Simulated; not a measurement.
# Mo/MgO/TiC: current against voltage

Wanted: I(V) for Mo/MgO/TiC. The lower electrode is Mo bcc(001), the upper one TiC rock salt(001); the barrier is MgO rock salt(001) (non-polar). In the first transport cell, after relaxation, the nearest pair of electrode and barrier is Mo–O at 2.23 Å, along the normal, at the lower face and C–Mg at 2.26 Å, along the normal, at the upper one. All share a net of side 3.005 Å, which strains the lower electrode by -4.6 %, the upper one by -1.8 % and the barrier by +0.0 %, against typed lattice constants near PBE's. The first steps treat the bulk electrodes alone.

Method: PBE DFT, plane waves, PAW files, in the first sound run; inputs show where later runs differ.

### 1. Set-up

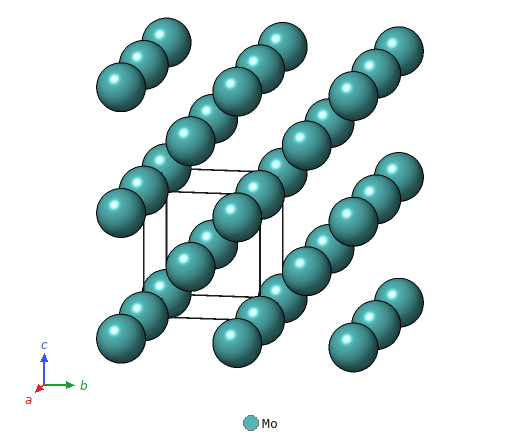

The starting structure, seen slightly off an axis (molybdenum teal). 2×2×2 cells are drawn. Some periodic images of atoms are drawn too.

### 2. Layer spacing of the electrode, 2 atoms, electrode Mo bcc(001)

The electrode is held to the junction's net and relaxed along the normal; its spacing is used for the ideal lead layers.

input.yaml reads:

```yaml
crystal:
  lattice:
    - [3.005, 0.0, 0.0]
    - [0.0, 3.005, 0.0]
    - [0.0, 0.0, 3.2515]
  atoms:
    - { symbol: Mo, position: [0.0, 0.0, 0.0] }
    - { symbol: Mo, position: [0.5, 0.5, 0.5] }
kpoints:
  mp_grid: { grid: [12, 12, 10] }
scf:
  occupations: { method: fermi_dirac, width: 0.1 }
  max_iter: 150
hamiltonian:
  xc: pbe
relax:
  f_tol: 0.01
  max_steps: 40
  cell: { fix: [a, b, angles] }
```

Launch:

```
$ dft run input.yaml --threads 8 --pin off --max-ram 20480MiB --backend cpu --events-out ev --progress --plain --runs-dir out
```

Numbers of over 12 decimals in the logs are rounded to 6 here.

Log:

```text
Engine: dft, aarch64-unknown-linux-gnu
Pseudopotentials: kind: paw
Pseudopotential: Mo, paw, valence charge 14, recommended cutoff 420 eV (normal), Mo.paw
Functional definition: PBE
  parameter kappa = 0.804
  parameter beta = 0.066725
  exchange = pbe_x(kappa = kappa, mu = beta*pi^2/3)
  correlation = pbe_c(beta = beta)
Crystal: 2 atoms, lattice volume = 29.361 Å³
Basis set: ecut = 420 eV, 563 PW (Γ), exchange–correlation on 48×48×48 points (8 copies of the dense FFT grid, shifted against one another)
Bands: 18, of which v1, the nominal top of the filled ones, is band 14 counted from 1 (13 counted from 0)
Symmetry: 32 space group operations
Space group: I4/mmm (ITA 139), of the structure as read, at distance tolerance 3.1e-5 Å
k-points: 168 of 1440
Non-local potential: Mo, projectors of the file, l = 0: 3, l = 1: 2, l = 2: 2, l = 3: 1
PAW form: soft (Blöchl's): semilocal exchange-correlation on the pseudo side does not see the compensation charge
PAW one-centre angular grid: Mo, 590 points (default); XC on 64 Gauss nodes
Initial density: superposition of atomic densities (neutral atoms: chi_scale 0, normalization atom), corrected by the library's trained network
Initial wavefunctions: pseudopotential atomic-orbital guess
Functional: x = pbe(κ = 0.804, μ = 0.219515), c = pbe(β = 0.066725)
SCF iter   1: F=—  HF=-9911.792365 eV  |F-HF|=—  |Δ(HF+E_count)|=         —  Δρ=3.56e-3  dr2=1.39e-3  ethr=1.77e-3  ⟨swp⟩=5.1  Hψ=13439  notcnv=0
preconditioner: auto → none  [metal: Δε(μ)=0.015 eV  Ē_g=4.940 eV  σ=0.100 eV  W_gap=0.04  n_scr=6 (ndim 8)  ℏωp=23.7 eV  f_vac=0.000  D(μ)=1.47/eV (n_scr^D=18)  sad-step TF]
SCF iter   2: F=—  HF=-9911.791994 eV  |F-HF|=—  |Δ(HF+E_count)|=   3.71e-4  Δρ=2.06e-3  dr2=4.72e-4  ethr=4.97e-6  ⟨swp⟩=2.1  Hψ=5741  notcnv=0
SCF iter   3: F=—  HF=-9911.791980 eV  |F-HF|=—  |Δ(HF+E_count)|=   1.35e-5  Δρ=3.24e-4  dr2=2.26e-5  ethr=1.68e-6  ⟨swp⟩=2.2  Hψ=5341  notcnv=0
SCF iter   4: F=—  HF=-9911.791965 eV  |F-HF|=—  |Δ(HF+E_count)|=   1.51e-5  Δρ=8.59e-5  dr2=5.53e-7  ethr=8.06e-8  ⟨swp⟩=2.1  Hψ=4997  notcnv=0
iter 5 did not close the SCF: its close was put off for the readings that it lacked (scf_convergence_deferred on its scf_iter line)
SCF iter   5: F=-9911.791966 eV  HF=-9911.791966 eV  |F-HF|=9.26e-9  |Δ(HF+E_count)|=   2.65e-7  Δρ=1.42e-5  dr2=3.11e-8  ethr=1.98e-9  ⟨swp⟩=2.0  Hψ=5379  notcnv=0
SCF iter   6: F=-9911.791966 eV  HF=-9911.791966 eV  |F-HF|=7.95e-10  |Δ(HF+E_count)|=  1.75e-10  Δρ=2.29e-6  dr2=1.07e-9  ethr=1.11e-10  ⟨swp⟩=1.9  Hψ=9999  notcnv=0
SCF 1 converged in 6 iterations: F = -9911.791966 eV  dr2 = 1.07e-9
  greatest PAW one-centre occupation: 0.998 electrons in one spin orbital (limit 2), on the Mo atom at site 1 (counted from 0), in its partial waves of l = 0
relax step   1: F+E_penalty+E_count = -9911.79196555 eV  Δ(F+E_penalty+E_count) = +0.000e0 eV  max|allowed force component| = 2.712e-30 eV/Å  Δτ_max = 0.0000 Å  P = +22.902 GPa  Ω = 29.361 Å³  fix = [a, b, alpha, beta, gamma]  reactions: a +31.450, b +31.450 GPa  (6 SCF iters, dr2 threshold 1.00e-7 eV, accepted)
Crystal: 2 atoms, lattice volume = 30.294 Å³
Basis set: ecut = 420 eV, 587 PW (Γ), exchange–correlation on 48×48×48 points (8 copies of the dense FFT grid, shifted against one another)
Initial density: handed on by an earlier stage of this run
Initial wavefunctions: those handed on with the density
iter 1 solved again at ethr=7.11e-6 eV; its pass at ethr=3.10e-3 eV (dr2=1.99e-3 eV) is discarded
SCF iter   1: F=—  HF=-9911.787593 eV  |F-HF|=—  |Δ(HF+E_count)|=         —  Δρ=4.20e-3  dr2=1.89e-3  ethr=7.11e-6  ⟨swp⟩=2.1  Hψ=19485  notcnv=0
preconditioner: auto → none  [metal: Δε(μ)=0.013 eV  Ē_g=4.740 eV  σ=0.100 eV  W_gap=0.03  n_scr=6 (ndim 8)  ℏωp=23.4 eV  f_vac=0.000  D(μ)=1.73/eV (n_scr^D=18)]
SCF iter   2: F=—  HF=-9911.787885 eV  |F-HF|=—  |Δ(HF+E_count)|=   2.91e-4  Δρ=2.11e-3  dr2=4.41e-4  ethr=6.74e-6  ⟨swp⟩=1.0  Hψ=3024  notcnv=0
SCF iter   3: F=—  HF=-9911.788011 eV  |F-HF|=—  |Δ(HF+E_count)|=   1.26e-4  Δρ=1.22e-4  dr2=3.64e-6  ethr=1.57e-6  ⟨swp⟩=1.0  Hψ=3024  notcnv=0
SCF iter   4: F=—  HF=-9911.788008 eV  |F-HF|=—  |Δ(HF+E_count)|=   2.99e-6  Δρ=2.58e-5  dr2=5.96e-8  ethr=1.30e-8  ⟨swp⟩=2.0  Hψ=5344  notcnv=0
iter 5 did not close the SCF: its close was put off for the readings that it lacked (scf_convergence_deferred on its scf_iter line)
SCF iter   5: F=-9911.788008 eV  HF=-9911.788008 eV  |F-HF|=1.14e-9  |Δ(HF+E_count)|=   1.84e-8  Δρ=6.29e-6  dr2=2.69e-9  ethr=2.13e-10  ⟨swp⟩=2.1  Hψ=4065  notcnv=0
SCF iter   6: F=-9911.788008 eV  HF=-9911.788008 eV  |F-HF|=0.00e0  |Δ(HF+E_count)|=   1.35e-9  Δρ=5.11e-7  dr2=2.15e-11  ethr=9.62e-12  ⟨swp⟩=1.2  Hψ=8789  notcnv=0
SCF 2 converged in 6 iterations: F = -9911.788008 eV  dr2 = 2.15e-11
relax step   2: F+E_penalty+E_count = -9911.78800827 eV  Δ(F+E_penalty+E_count) = +3.957e-3 eV  max|allowed force component| = 4.142e-30 eV/Å  Δτ_max = 0.0000 Å  P = +13.322 GPa  Ω = 30.294 Å³  energy of the carried Pulay correction = -3.223e-4 eV  fix = [a, b, alpha, beta, gamma]  (6 SCF iters, dr2 threshold 2.00e-7 eV, rejected (line search))
Crystal: 2 atoms, lattice volume = 29.806 Å³
Basis set: ecut = 420 eV, 571 PW (Γ), exchange–correlation on 48×48×48 points (8 copies of the dense FFT grid, shifted against one another)
iter 1 solved again at ethr=1.89e-6 eV; its pass at ethr=3.10e-3 eV (dr2=5.29e-4 eV) is discarded
SCF iter   1: F=—  HF=-9911.798833 eV  |F-HF|=—  |Δ(HF+E_count)|=         —  Δρ=2.22e-3  dr2=5.16e-4  ethr=1.89e-6  ⟨swp⟩=2.0  Hψ=19058  notcnv=0
preconditioner: auto → none  [metal: Δε(μ)=0.009 eV  Ē_g=4.844 eV  σ=0.100 eV  W_gap=0.02  n_scr=6 (ndim 8)  ℏωp=23.6 eV  f_vac=0.000  D(μ)=1.61/eV (n_scr^D=18)]
SCF iter   2: F=—  HF=-9911.798902 eV  |F-HF|=—  |Δ(HF+E_count)|=   6.88e-5  Δρ=1.11e-3  dr2=1.19e-4  ethr=1.84e-6  ⟨swp⟩=1.0  Hψ=3024  notcnv=0
SCF iter   3: F=—  HF=-9911.798933 eV  |F-HF|=—  |Δ(HF+E_count)|=   3.11e-5  Δρ=6.14e-5  dr2=8.21e-7  ethr=4.26e-7  ⟨swp⟩=1.0  Hψ=3024  notcnv=0
SCF iter   4: F=—  HF=-9911.798928 eV  |F-HF|=—  |Δ(HF+E_count)|=   5.49e-6  Δρ=1.61e-5  dr2=2.01e-8  ethr=2.93e-9  ⟨swp⟩=2.1  Hψ=5270  notcnv=0
SCF iter   5: F=—  HF=-9911.798928 eV  |F-HF|=—  |Δ(HF+E_count)|=   6.83e-9  Δρ=2.98e-6  dr2=5.53e-10  ethr=7.19e-11  ⟨swp⟩=2.3  Hψ=4390  notcnv=0
SCF iter   6: F=-9911.798928 eV  HF=-9911.798928 eV  |F-HF|=0.00e0  |Δ(HF+E_count)|=  3.77e-10  Δρ=2.39e-7  dr2=5.11e-12  ethr=1.00e-12  ⟨swp⟩=5.7  Hψ=13711  notcnv=0
SCF 3 converged in 6 iterations: F = -9911.798928 eV  dr2 = 5.11e-12
relax step   3: F+E_penalty+E_count = -9911.79892785 eV  Δ(F+E_penalty+E_count) = -6.962e-3 eV  max|allowed force component| = 6.656e-30 eV/Å  Δτ_max = 0.0000 Å  P = +18.132 GPa  Ω = 29.806 Å³  energy of the carried Pulay correction = -1.548e-4 eV  fix = [a, b, alpha, beta, gamma]  reactions: a +27.453, b +27.453 GPa  (6 SCF iters, accepted)
[...]
relax step   4: F+E_penalty+E_count = -9911.79900237 eV  Δ(F+E_penalty+E_count) = -7.451e-5 eV  max|allowed force component| = 1.854e-29 eV/Å  Δτ_max = 0.0000 Å  P = +18.522 GPa  Ω = 29.768 Å³  energy of the carried Pulay correction = -1.418e-4 eV  fix = [a, b, alpha, beta, gamma]  reactions: a +27.789, b +27.789 GPa  (6 SCF iters, dr2 threshold 2.00e-7 eV, accepted)
Initial wavefunctions: pseudopotential atomic-orbital guess (no wavefunctions were taken with the density)
iter 1 solved again at ethr=5.02e-8 eV; its pass at ethr=3.10e-3 eV (dr2=1.41e-5 eV) is discarded
SCF iter   1: F=—  HF=-9911.799151 eV  |F-HF|=—  |Δ(HF+E_count)|=         —  Δρ=5.30e-5  dr2=8.88e-8  ethr=5.02e-8  ⟨swp⟩=3.1  Hψ=21694  notcnv=0
SCF iter   2: F=—  HF=-9911.799145 eV  |F-HF|=—  |Δ(HF+E_count)|=   6.08e-6  Δρ=2.52e-5  dr2=1.68e-8  ethr=3.17e-10  ⟨swp⟩=2.4  Hψ=5227  notcnv=0
SCF iter   3: F=—  HF=-9911.799145 eV  |F-HF|=—  |Δ(HF+E_count)|=   1.16e-7  Δρ=2.99e-6  dr2=4.51e-10  ethr=5.99e-11  ⟨swp⟩=2.8  Hψ=5457  notcnv=0
iter 4 did not close the SCF: its close was put off for the readings that it lacked (scf_convergence_deferred on its scf_iter line)
SCF iter   4: F=-9911.799145 eV  HF=-9911.799145 eV  |F-HF|=3.82e-11  |Δ(HF+E_count)|=   1.64e-9  Δρ=5.39e-7  dr2=1.65e-11  ethr=1.61e-12  ⟨swp⟩=2.0  Hψ=5372  notcnv=0
iter 5 did not close the SCF: its close was put off for the readings that it lacked (scf_convergence_deferred on its scf_iter line)
SCF iter   5: F=-9911.799145 eV  HF=-9911.799145 eV  |F-HF|=0.00e0  |Δ(HF+E_count)|=  4.00e-11  Δρ=7.40e-8  dr2=5.37e-13  ethr=1.00e-12  ⟨swp⟩=1.0  Hψ=3024  notcnv=0
iter 6 did not close the SCF: its close was put off for the readings that it lacked (scf_convergence_deferred on its scf_iter line)
SCF iter   6: F=-9911.799145 eV  HF=-9911.799145 eV  |F-HF|=0.00e0  |Δ(HF+E_count)|=    0.00e0  Δρ=5.91e-9  dr2=3.08e-15  ethr=1.00e-12  ⟨swp⟩=1.0  Hψ=3024  notcnv=0
iter 7 did not close the SCF: its close was put off for the readings that it lacked (scf_convergence_deferred on its scf_iter line)
SCF iter   7: F=-9911.799145 eV  HF=-9911.799145 eV  |F-HF|=0.00e0  |Δ(HF+E_count)|=    0.00e0  Δρ=9.59e-10  dr2=1.49e-16  ethr=1.00e-12  ⟨swp⟩=1.0  Hψ=3024  notcnv=0
SCF iter   8: F=-9911.799145 eV  HF=-9911.799145 eV  |F-HF|=3.64e-12  |Δ(HF+E_count)|=  3.64e-12  Δρ=2.91e-10  dr2=7.78e-18  ethr=1.00e-12  ⟨swp⟩=2.0  Hψ=8148  notcnv=0
SCF 5 converged in 8 iterations: F = -9911.799145 eV  dr2 = 7.78e-18
relax step   5: F+E_penalty+E_count = -9911.79914488 eV  Δ(F+E_penalty+E_count) = -1.425e-4 eV  max|allowed force component| = 2.702e-29 eV/Å  Δτ_max = 0.0000 Å  P = +18.518 GPa  Ω = 29.768 Å³  fix = [a, b, alpha, beta, gamma]  reactions: a +27.785, b +27.785 GPa  stress off target by 1.54e-2 GPa on what of the cell is left free  SCF on the basis re-selected at this cell (its energy is not comparable with the rows above)  (8 SCF iters)
basis re-selected at this cell: Δ(F+E_penalty+E_count) = -1.425e-4 eV, ΔP = -0.004 GPa vs the last step (what re-selecting the basis moved, of the pressure what is left beyond the Pulay correction that the steps carried, after the strain that the cell walked since its last selection, with what the two solves' SCF thresholds leave and, on support functions, any second-order correction that the steps lacked; it is no m [...]
SCF converged after 8 iterations
Free energy (F): -9911.799145 eV
Harris-Foulkes:  -9911.799145 eV  (|F-HF|=3.64e-12)
Internal energy: -9911.748004 eV  (E = F + TS)
E sigma→0 (E₀):  -9911.773574 eV
Entropy (-TS):   -0.051141 eV (-25.570 meV/atom)
Fermi energy:    22.333869 eV
--- Per-component energies (eV) ---
  E_band       = -76.275152
  E_kinetic    = 887.082140
  E_local      = -1498.253304  (includes V_loc(G=0)·N_el)
  E_nonlocal   = 286.164590
  E_hartree    = 498.927745
  E_xc         = -368.808283
  E_vxc        = -460.501403  (∫ρ·V_xc dr)
  E_paw        = -6403.041431  (= ΣΔE_a)
  E_vpaw       = -288.622759  (= ΣTr[D̂ρ^β])
  E_aug_tail   = 0.000095  (compensation charges beyond the density's cutoff)
  E_ewald      = -3313.819555
  E_smearing   = -0.051141  (= −TS)
  E_closure    = 0.000000  (closes the sum)
  Σ components = -9911.799145   (vs F -9911.799145, Δ=0.00e0)
--- Forces (eV/Å), atoms counted from 1 ---
  atom   1  Mo    -0.00000000    -0.00000000    -0.00000000
  atom   2  Mo    -0.00000000    -0.00000000    -0.00000000
  max |Σ_I F_I| component: 1.17e-28 eV/Å
--- Stress (GPa, compression-positive) ---
       27.785263       0.000000       0.000000
        0.000000      27.785263      -0.000000
        0.000000      -0.000000      -0.015382
  P = ⅓ Tr σ = 18.5184 GPa (185.184 kbar)
--- Band table (eV; the first three rows and the last of 168) ---
  k-point 0: bands = [... 10 lower, 16.6576, 20.6152, 20.6152, 21.6652, 23.3067, 24.6592, 26.3961, 26.7393]
  k-point 1: bands = [... 10 lower, 16.7652, 20.6560, 20.6560, 21.7520, 23.0206, 24.6732, 26.2154, 26.2154]
  k-point 2: bands = [... 10 lower, 17.0857, 20.7917, 20.7917, 22.0093, 22.2709, 24.6925, 25.1184, 25.1184]
  k-point 167: bands = [... 10 lower, 19.7752, 19.7752, 19.7752, 19.7752, 24.4907, 24.4907, 25.3939, 25.3939]
--- Relaxed structure (4 steps of the walk, 3 accepted, 1 SCFs on fresh bases) ---
  F+E_penalty+E_count = -9911.79914488 eV   max|allowed force component| = 2.702e-29 eV/Å   (the final SCF, on the basis selected at the relaxed cell)
  cell:  # Å, volume = 29.7681 Å³
    - [3.005, 0, 0.0]
    - [0, 3.005, 0.0]
    - [0.0, 0.0, 3.296570]
  atoms:
    - { symbol: Mo, position: [0.0, 0.0, 0.0] }
    - { symbol: Mo, position: [0.500000, 0.500000, 0.5] }
```

Wall time 5.3 s (8 threads of Arm Neoverse V2, shared host); peak memory 0.56 GiB; 23 s of CPU time.

The steps of the relaxation:

| step | energy less that of the first step (eV) | largest force component (eV/Å) | pressure (GPa) | volume (Å³) |
| --- | --- | --- | --- | --- |
| 1 | 0.0000 | 0.0000 | 22.90 | 29.36 |
| 2 | 0.0040 | 0.0000 | 13.32 | 30.29 |
| 3 | -0.0070 | 0.0000 | 18.13 | 29.81 |
| 4 | -0.0070 | 0.0000 | 18.52 | 29.77 |
| 5* | -0.0072 | 0.0000 | 18.52 | 29.77 |

Relaxation steps marked * repeat the geometry before them on a plane-wave basis chosen anew for their cell, so energy and pressure can jump there. Relaxation step 2 was tried and not accepted.

Forces are held to the 32 operations that the run works with; a distortion that breaks them can't arise in this run.

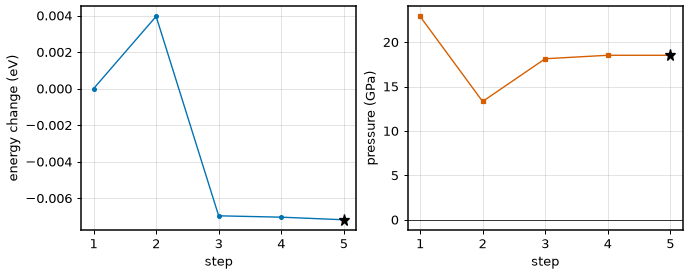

Energy and pressure along the relaxation. Stars mark steps on a basis chosen anew.

| conventional cell, symmetrised | before | after | change |
| --- | --- | --- | --- |
| a (Å) | 3.005 | 3.005 | +0.0 % |
| b (Å) | 3.005 | 3.005 | +0.0 % |
| c (Å) | 3.252 | 3.297 | +1.4 % |
| volume (Å³/atom) | 14.68 | 14.88 | +1.4 % |

Final coordinates:

```
Mo
1.0
     3.00500    0.00000    0.00000
     0.00000    3.00500    0.00000
     0.00000    0.00000    3.29657
Mo
2
Direct
  0.00000 0.00000 0.00000
  0.50000 0.50000 0.50000
```

Numbers from this step:

- free energy: -9911.7991 eV
- Fermi energy: 22.33 eV
- pressure: 18.52 GPa

(Part 1 of 5 ends here.)

[Logs are printed without paths, hosts, clocks, repeated set-up lines and the standing remarks that a program may print on its own settings, such as how far it seeks lower states.]

[Hosts, paths, dates, database ids (printed as entryN), source tags and the programs' standing remarks are cut or masked in the printed files.]
